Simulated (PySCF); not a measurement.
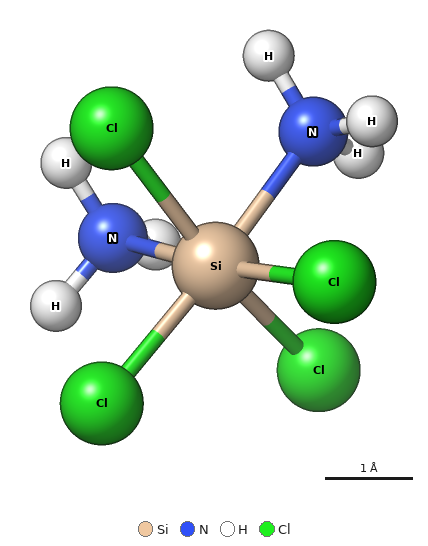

*The input geometry (ball-and-stick view, seen at a tilt).*

Bond lengths as drawn: Cl–Si 2.13 to 2.20 Å, H–N 1.02 Å and N–Si 2.03 Å.

**NMR shielding calculation, with input and output: SiN2H6Cl4**

The run: NMR shielding calculation of SiN2H6Cl4 (cis-Si(NH3)2Cl4). Method and program: GIAO PBE0/pcSseg-1 NMR shielding, non-relativistic, gas phase (PySCF 2.14.0).

The geometry comes from this level: PBE0-D3(BJ)/def2-SVP. It belongs to a series of runs on one base structure; here: cis, NH3. Figures and captions count atoms from 1; the log counts them from 0 in places.

What the program printed:
```
coarse grid: 13968 points
cycle   1  E = -2242.5434449045  dE =  5.793e-01  |g| = 5.765e-01  |ddm| = 3.211e+00
cycle   2  E = -2242.5282379976  dE =  1.521e-02  |g| = 6.892e-01  |ddm| = 1.619e+00
cycle   3  E = -2242.6405903537  dE = -1.124e-01  |g| = 1.038e-01  |ddm| = 8.988e-01
cycle   4  E = -2242.6429330618  dE = -2.343e-03  |g| = 3.477e-02  |ddm| = 1.568e-01
cycle   5  E = -2242.6431954782  dE = -2.624e-04  |g| = 7.698e-03  |ddm| = 4.033e-02
cycle   6  E = -2242.6432070315  dE = -1.155e-05  |g| = 2.652e-03  |ddm| = 8.262e-03
cycle   7  E = -2242.6432084670  dE = -1.436e-06  |g| = 2.670e-04  |ddm| = 2.185e-03
final grid: 113128 points
cycle   8  E = -2242.6699444016  dE = -4.636e-05  |g| = 8.613e-03  |ddm| = 2.029e-02
cycle   9  E = -2242.6699375115  dE =  6.890e-06  |g| = 9.771e-03  |ddm| = 1.389e-02
cycle  10  E = -2242.6699559323  dE = -1.842e-05  |g| = 1.477e-03  |ddm| = 8.385e-03
cycle  11  E = -2242.6699563186  dE = -3.863e-07  |g| = 2.564e-04  |ddm| = 1.628e-03
cycle  12  E = -2242.6699563338  dE = -1.526e-08  |g| = 7.279e-05  |ddm| = 3.646e-04
cycle  13  E = -2242.6699563350  dE = -1.144e-09  |g| = 2.007e-05  |ddm| = 9.717e-05
cycle  14  E = -2242.6699563351  dE = -9.732e-11  |g| = 3.039e-06  |ddm| = 2.704e-05
```

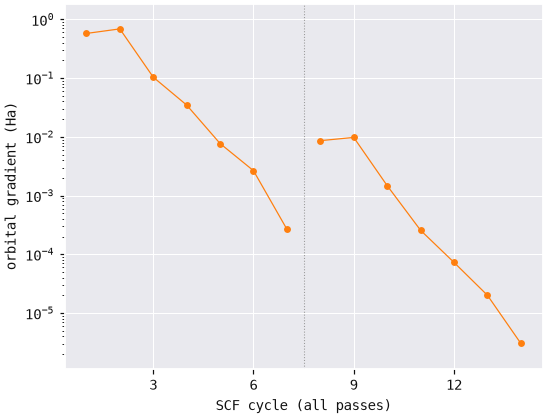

*Convergence of the self-consistent field: orbital gradient against the SCF cycle. The dotted line marks the change from a coarse to the final integration grid.*

The first 7 cycles use a coarse grid, the final grid takes over at cycle 8, and the field converges after 14 cycles in all.

```
converged SCF energy = -2242.6699563351

GIAO shielding tensors (ppm)
atom      isotropic    diamagn.    paramagn.     s11        s22        s33       span
  0 Si     510.458     860.911    -350.453    494.824    517.869    518.683     23.859
  1 N      162.315     320.092    -157.778    118.992    146.503    221.448    102.456
  2 H       26.714      29.276      -2.562     21.197     27.462     31.482     10.285
  3 H       28.164      30.482      -2.317     22.877     26.922     34.694     11.817
  4 H       27.958      30.266      -2.308     22.229     27.208     34.436     12.207
  5 Cl     649.471    1146.495    -497.024    469.688    487.331    991.393    521.705
  6 N      162.345     320.093    -157.747    118.949    146.705    221.383    102.435
  7 H       26.731      29.277      -2.546     21.230     27.474     31.488     10.258
  8 H       28.194      30.478      -2.284     22.945     26.877     34.761     11.816
  9 H       27.924      30.268      -2.344     22.162     27.252     34.358     12.196
 10 Cl     649.288    1146.498    -497.209    469.414    487.044    991.408    521.994
 11 Cl     677.859    1148.183    -470.324    497.943    532.353   1003.280    505.338
 12 Cl     679.785    1148.149    -468.365    501.169    534.783   1003.401    502.232
```

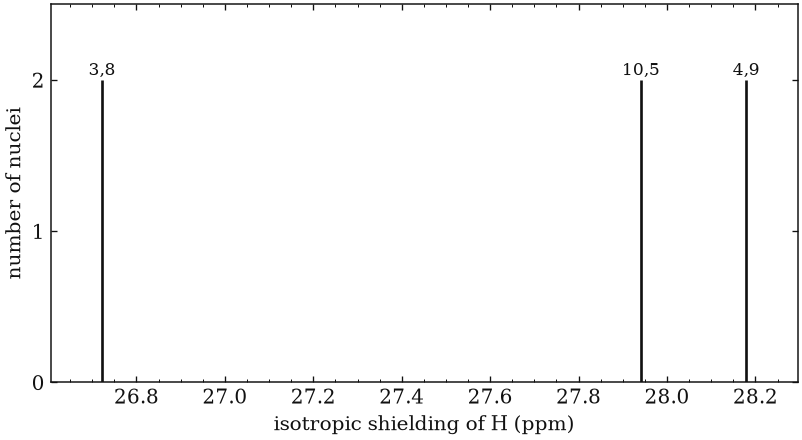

*Isotropic shieldings of the hydrogen nuclei in this fixed geometry, labelled by atom number; shielding grows to the right, so chemical shift grows to the left.*

The least shielded is H3 (26.7 ppm), the most shielded H9 (28.2 ppm).

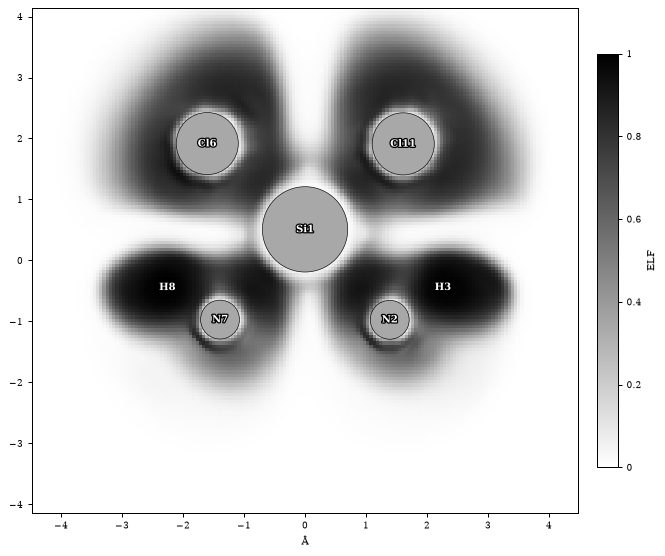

*ELF on the plane of atoms N7, Si1 and Cl11. Grey discs, where drawn, cover atomic cores.*

N–H (1.02 Å): the ELF climbs to about 1 towards the hydrogen, as it does in any bond to H (a covalent bond by its length).

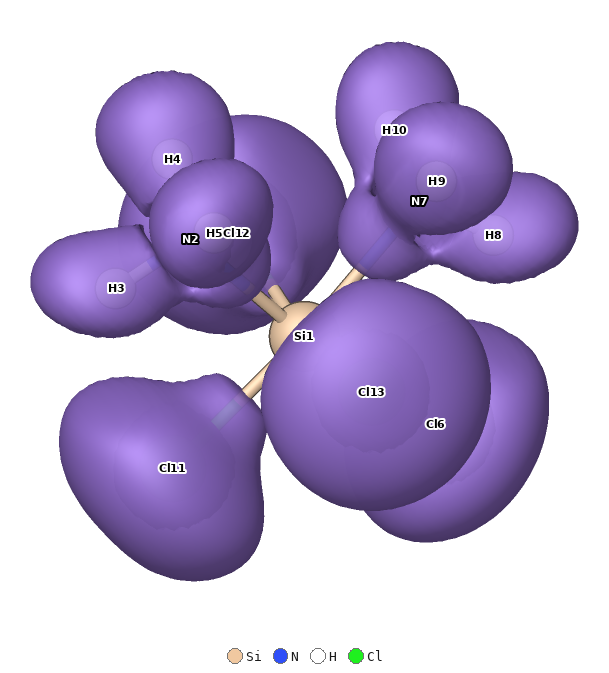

*Isosurface of the ELF at 0.75 (purple), seen at a tilt. Core shells and regions of very low density are left out.*

Values along some short contacts:

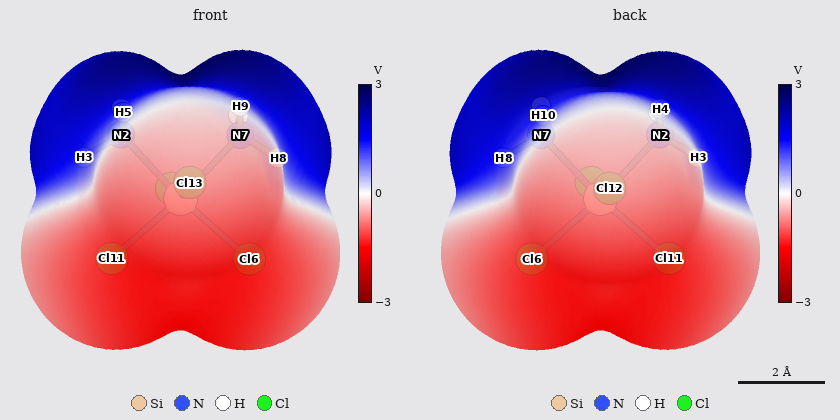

*The electrostatic potential painted on the density surface at 0.001 e/bohr³, seen face on and from behind; red is negative and blue positive.*

A positive charge is drawn to the negative regions and a negative charge to the positive ones.

This output came from the following input.

Input:
```
{"job": {"kind": "nmr", "xc": "PBE0", "basis": "pcSseg-1"}, "charge": 0, "multiplicity": 1}
Si    -0.581655     0.003695    -0.594426
N     -0.538752    -0.017750     1.437386
H     -1.531381     0.087981     1.669109
H     -0.037773     0.772993     1.845598
H     -0.222923    -0.915479     1.810129
Cl    -0.417337     0.040664    -2.721813
N      1.449418    -0.006571    -0.510495
H      1.701461    -0.102962    -1.499003
H      1.838413    -0.806509    -0.008998
H      1.823882     0.883682    -0.175809
Cl    -2.712550     0.005135    -0.472504
Cl    -0.369214     2.179070    -0.341654
Cl    -0.370949    -2.176039    -0.415320
```

The first line tells a small driver script what to run in PySCF; the rest is the geometry in Å.

Launched with:
```bash
OMP_NUM_THREADS=1 python <driver script> task.json out
```

Summary:

- outcome: converged
- total energy: −2242.669956 hartree
- HOMO: −7.92 eV
- LUMO: −0.38 eV
- dipole moment: 9.13 D
- isotropic shielding, Si: 510.5 ppm
- isotropic shielding, N: 162.3 ppm
- isotropic shielding, H: 26.7 to 28.2 ppm
- isotropic shielding, Cl: 649.3 to 679.8 ppm
- hardware: 1 CPU thread, shared host
- wall time: 61 s
- peak memory: 1.1 GiB

Hardware: one thread of Arm Neoverse N1. The machine was shared with other jobs.
